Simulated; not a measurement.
The calculation's input:

```
crystal:
  periodic: [false, false, false]
  atoms:
    - {symbol: B, position_ang: [-0.236949, 0.345653, -0.408519]}
    - {symbol: N, position_ang: [0.673657, 0.324830, 0.892316]}
    - {symbol: C, position_ang: [-0.752855, -0.879307, -0.889972]}
    - {symbol: H, position_ang: [0.759070, -0.635531, 1.215020]}
    - {symbol: Cl, position_ang: [-0.382766, 2.045153, -0.969067]}
    - {symbol: H, position_ang: [1.602981, 0.695278, 0.702277]}
    - {symbol: H, position_ang: [0.272043, 0.891124, 1.637301]}
    - {symbol: H, position_ang: [-1.381044, -0.951812, -1.770050]}
    - {symbol: H, position_ang: [-0.554139, -1.835388, -0.409408]}
basis:
  gaussian: {orbitals: def2-TZVPP}
hamiltonian: {xc: pbe0, dispersion: d4}
output: {orbitals: {seedname: orbitals}}
```

Launched as:

```sh
dft run in.yaml --threads 4 --pin off --events-out ev --progress --plain --max-ram 9574MiB
```

The product side of a reaction path; geometry: PBE0-D4/def2-TZVP.

Level of theory: RKS PBE0-D4/def2-TZVPP.

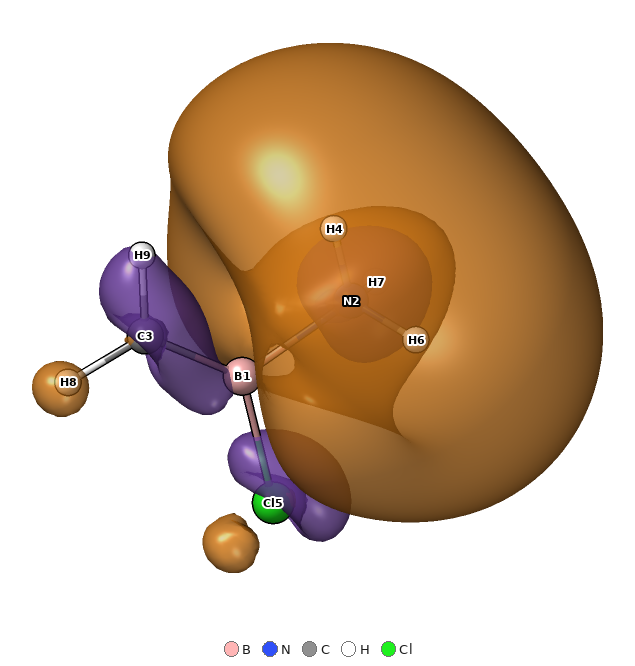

CH$_{5}$BClN. One frontier orbital at ±0.05 Å⁻³ᐟ² (orange and purple are the two phases), seen at a tilt.

Question: Which orbital is it: HOMO or LUMO?

Answer: The LUMO, at −0.35 eV. It lies mainly on H7 (about 20 %), H6 (about 20 %), H4 (about 20 %), N2 (about 20 %) and B1 (about 10 %).

Timing: the PBE0-D4/def2-TZVPP run behind this (9 atoms in its input) took 1.6 s on 4 threads of Arm Neoverse V1. The host was shared, and the program was a development build.
